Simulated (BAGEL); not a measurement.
# triplet GeH2O2 at 4 levels

Wanted: a comparison of 4 runs (UHF/STO-3G, UHF/3-21G, ROHF/6-31G*, ROHF/def2-SVPD) of triplet GeH2O2. 

Program for the calculation: BAGEL 1.2.2.

16 further runs of the same task are left out: 4 that didn't finish, 12 set aside as unsound or not needed.

### Step 1. Starting point

GeH2O2: 5 atoms, total charge 0, spin state triplet. As SMILES of the parent species, `[OH][Ge][OH]`. The shape is that of a PBE0-D4/def2-TZVP optimisation. This is one conformer, not always the lowest. That shape belongs to the parent species and isn't relaxed for this state.

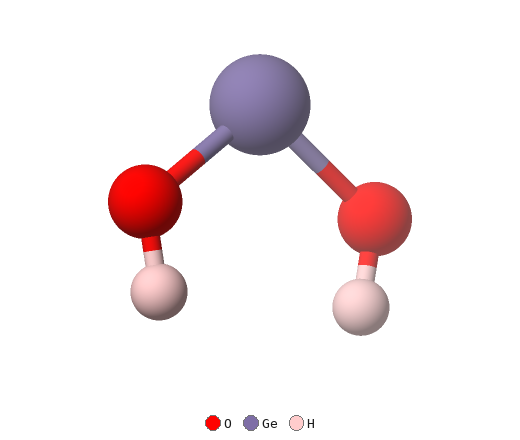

Viewed from a chosen angle; oxygen red, germanium purple, hydrogen pink.

### Step 2. The energy at UHF/STO-3G (density fitting with qzvpp-jkfit) (run 1)

File hf.json:

```json
{ "bagel" : [

{
  "title" : "molecule",
  "basis" : "sto-3g",
  "df_basis" : "qzvpp-jkfit",
  "angstrom" : true,
  "geometry" : [
    { "atom" : "O", "xyz" : [   -1.341000,   -0.099500,   -0.377400 ] },
    { "atom" : "Ge", "xyz" : [   -0.316400,   -0.895800,    0.855300 ] },
    { "atom" : "O", "xyz" : [    1.281900,   -0.142300,    0.570200 ] },
    { "atom" : "H", "xyz" : [   -0.940900,    0.550800,   -0.961500 ] },
    { "atom" : "H", "xyz" : [    1.366400,    0.513200,   -0.127900 ] }
  ]
},
{ "title" : "uhf", "nopen" : 2 },
{ "title" : "print", "file" : "orbitals.molden", "orbitals" : true }

]}
```

Launch:

```console
$ BAGEL_NUM_THREADS=1 BAGEL hf.json > hf.out
```

Log:

```text
* using 1 threads per process

  ===============================================================
  ===============================================================

  *** Geometry ***

  { "atom" : "O", "xyz" : [     -2.534123,     -0.188028,     -0.713183 ] },
  { "atom" : "Ge", "xyz" : [     -0.597909,     -1.692817,      1.616283 ] },
  { "atom" : "O", "xyz" : [      2.422440,     -0.268908,      1.077522 ] },
  { "atom" : "H", "xyz" : [     -1.778043,      1.040861,     -1.816972 ] },
  { "atom" : "H", "xyz" : [      2.582122,      0.969807,     -0.241696 ] },

  Number of auxiliary basis functions:      456

  Since a DF basis is specified, we compute 2- and 3-index integrals:
    o Being stored without compression. Storage requirement is 0.003 GB

  Number of basis functions:       30
  Number of electrons      :       50

    * METHOD: MOLECULE                             0.14

  *** Open-shell HF ***

  === Nuclear Repulsion ===
   189.6620836180

      * DIIS with orbital gradients will be used.

  === UHF iteration (sto-3g) ===
      0      -2200.38852175          0.03164924           0.04
      1      -2200.47068938          0.00685419           0.04
      2      -2200.47627918          0.00214181           0.04
      3      -2200.47715917          0.00094469           0.04
      4      -2200.47761093          0.00025638           0.04
      5      -2200.47773034          0.00007590           0.04
      6      -2200.47775747          0.00002898           0.04
      7      -2200.47776109          0.00000866           0.04
      8      -2200.47776118          0.00000453           0.04
      9      -2200.47776120          0.00000112           0.04
     10      -2200.47776121          0.00000033           0.04
     11      -2200.47776121          0.00000012           0.04
     12      -2200.47776121          0.00000004           0.04
     13      -2200.47776121          0.00000001           0.04
    * SCF iteration converged.

    * S^2 (UHF) is 2.0017

    * Permanent dipole moment:
           (    0.076079,     0.206862,    -0.201169) a.u.

    * METHOD: UHF                                  0.64

    * METHOD: PRINT                                0.00

  ===============================================================
```

Wall time 0.9 s (1 thread of Arm Neoverse V1, shared host).

### Step 3. The energy at UHF/3-21G (density fitting with qzvpp-jkfit) (run 2)

File job.json:

```json
{ "bagel": [

{
  "title": "molecule",
  "basis": "3-21g",
  "df_basis": "qzvpp-jkfit",
  "angstrom": true,
  "geometry": [
    { "atom": "O", "xyz": [   -1.341000,   -0.099500,   -0.377400 ] },
    { "atom": "Ge", "xyz": [   -0.316400,   -0.895800,    0.855300 ] },
    { "atom": "O", "xyz": [    1.281900,   -0.142300,    0.570200 ] },
    { "atom": "H", "xyz": [   -0.940900,    0.550800,   -0.961500 ] },
    { "atom": "H", "xyz": [    1.366400,    0.513200,   -0.127900 ] }
  ]
},
{ "title": "uhf", "nopen": 2 },
{ "title": "print", "file": "orbitals.molden", "orbitals": true }

]}
```

Launch:

```console
$ BAGEL_NUM_THREADS=1 BAGEL job.json > job.out
```

Log:

```text
* using 1 threads per process

  ===============================================================
  ===============================================================

  *** Geometry ***

  { "atom" : "O", "xyz" : [     -2.534123,     -0.188028,     -0.713183 ] },
  { "atom" : "Ge", "xyz" : [     -0.597909,     -1.692817,      1.616283 ] },
  { "atom" : "O", "xyz" : [      2.422440,     -0.268908,      1.077522 ] },
  { "atom" : "H", "xyz" : [     -1.778043,      1.040861,     -1.816972 ] },
  { "atom" : "H", "xyz" : [      2.582122,      0.969807,     -0.241696 ] },

  Number of auxiliary basis functions:      456

  Since a DF basis is specified, we compute 2- and 3-index integrals:
    o Being stored without compression. Storage requirement is 0.007 GB

  Number of basis functions:       44
  Number of electrons      :       50

    * METHOD: MOLECULE                             0.14

  *** Open-shell HF ***

  === Nuclear Repulsion ===
   189.6620836180

      * DIIS with orbital gradients will be used.

  === UHF iteration (3-21g) ===
      0      -2215.14455973          0.07037356           0.06
      1      -2215.28557579          0.04027511           0.06
      2      -2215.32461443          0.02395832           0.06
      3      -2215.34286054          0.00120870           0.06
      4      -2215.34332607          0.00032703           0.06
      5      -2215.34340446          0.00010222           0.06
      6      -2215.34342192          0.00002958           0.06
      7      -2215.34342449          0.00000643           0.06
      8      -2215.34342468          0.00000194           0.06
      9      -2215.34342471          0.00000079           0.06
     10      -2215.34342471          0.00000041           0.06
     11      -2215.34342471          0.00000018           0.06
     12      -2215.34342471          0.00000009           0.06
     13      -2215.34342471          0.00000003           0.06
     14      -2215.34342471          0.00000001           0.06
     15      -2215.34342471          0.00000001           0.06
    * SCF iteration converged.

    * S^2 (UHF) is 2.0023

    * Permanent dipole moment:
           (   -0.010884,    -0.027454,     0.028964) a.u.

    * METHOD: UHF                                  1.04

    * METHOD: PRINT                                0.01

  ===============================================================
```

Run time: 1.3 s. Hardware: 1 thread of Arm Neoverse V1, shared host.

Run 3 isn't shown in full; the table further down has it.

### Step 4. The energy at ROHF/def2-SVPD (density fitting with qzvpp-jkfit) (run 4)

File input.json:

```json
{ "bagel": [

{
  "title": "molecule",
  "basis": "def2-svpd.json",
  "df_basis": "qzvpp-jkfit",
  "angstrom": true,
  "geometry": [
    { "atom": "O", "xyz": [      -1.341000,      -0.099500,      -0.377400 ] },
    { "atom": "Ge", "xyz": [      -0.316400,      -0.895800,       0.855300 ] },
    { "atom": "O", "xyz": [       1.281900,      -0.142300,       0.570200 ] },
    { "atom": "H", "xyz": [      -0.940900,       0.550800,      -0.961500 ] },
    { "atom": "H", "xyz": [       1.366400,       0.513200,      -0.127900 ] }
  ]
},

{
  "title": "rohf",
  "nopen": 2
},

{
  "title": "print",
  "file": "orbitals.molden",
  "orbitals": true
}

]}
```

The basis set def2-SVPD is read from a file made from the Basis Set Exchange's data (not shown).

Launch:

```console
$ BAGEL_NUM_THREADS=1 BAGEL input.json > input.out
```

Log:

```text
* using 1 threads per process

  ===============================================================
  ===============================================================

  *** Geometry ***

  { "atom" : "O", "xyz" : [     -2.534123,     -0.188028,     -0.713183 ] },
  { "atom" : "Ge", "xyz" : [     -0.597909,     -1.692817,      1.616283 ] },
  { "atom" : "O", "xyz" : [      2.422440,     -0.268908,      1.077522 ] },
  { "atom" : "H", "xyz" : [     -1.778043,      1.040861,     -1.816972 ] },
  { "atom" : "H", "xyz" : [      2.582122,      0.969807,     -0.241696 ] },

  Number of auxiliary basis functions:      456

  Since a DF basis is specified, we compute 2- and 3-index integrals:
    o Being stored without compression. Storage requirement is 0.036 GB

  Number of basis functions:      100
  Number of electrons      :       50

    * METHOD: MOLECULE                             0.23

  *** Open-shell HF ***

  === Nuclear Repulsion ===
   189.6620836180

      * DIIS with orbital gradients will be used.

  === ROHF iteration (def2-svpd.json) ===
      0      -2225.20050931          0.05546906           0.16
      1      -2225.37601285          0.06313526           0.16
      2      -2225.62606297          0.04240948           0.16
      3      -2225.82724668          0.00309838           0.16
      4      -2225.82956972          0.00103194           0.16
      5      -2225.83019583          0.00031885           0.15
      6      -2225.83031222          0.00009161           0.16
      7      -2225.83034287          0.00004263           0.16
      8      -2225.83034611          0.00001312           0.16
      9      -2225.83034731          0.00000651           0.16
     10      -2225.83034762          0.00000367           0.15
     11      -2225.83034765          0.00000139           0.15
     12      -2225.83034765          0.00000059           0.15
     13      -2225.83034765          0.00000022           0.16
     14      -2225.83034765          0.00000009           0.16
     15      -2225.83034765          0.00000004           0.16
     16      -2225.83034765          0.00000002           0.16
     17      -2225.83034766          0.00000001           0.16
    * SCF iteration converged.

    * S^2 (ROHF) is 2.0000

    * Permanent dipole moment:
           (   -0.062522,    -0.167234,     0.165654) a.u.

    * METHOD: ROHF                                 3.07

    * METHOD: PRINT                                0.03

  ===============================================================
```

Wall time 3.6 s (1 thread of Arm Neoverse V1, shared host); peak memory 0.13 GiB.

### Step 5. All runs side by side

```
run                                                                level   energy (Eh)  dipole moment (D)   ⟨S²⟩  wall time
  1                        UHF/STO-3G (density fitting with qzvpp-jkfit)  -2200.477761               0.76  2.002      0.9 s
  2                         UHF/3-21G (density fitting with qzvpp-jkfit)  -2215.343425               0.11  2.002      1.3 s
  3  ROHF/6-31G* (density fitting with qzvpp-jkfit, spherical functions)  -2225.883752               0.46  2.000      1.9 s
  4                    ROHF/def2-SVPD (density fitting with qzvpp-jkfit)  -2225.830348               0.62  2.000      3.6 s
```

### Step 6. What came out

```
            quantity           value
 run 4: total energy  -2225.83035 Eh
run 4: dipole moment          0.62 D
         run 4: ⟨S²⟩           2.000
```

In words: The dipole moment (its size) runs from 0.11 D (UHF/3-21G) to 0.76 D (UHF/STO-3G). The two dipoles point in opposite directions. In run 1 the basis is minimal, so the values are rough. All runs together took 7.7 s, the longest 3.6 s.
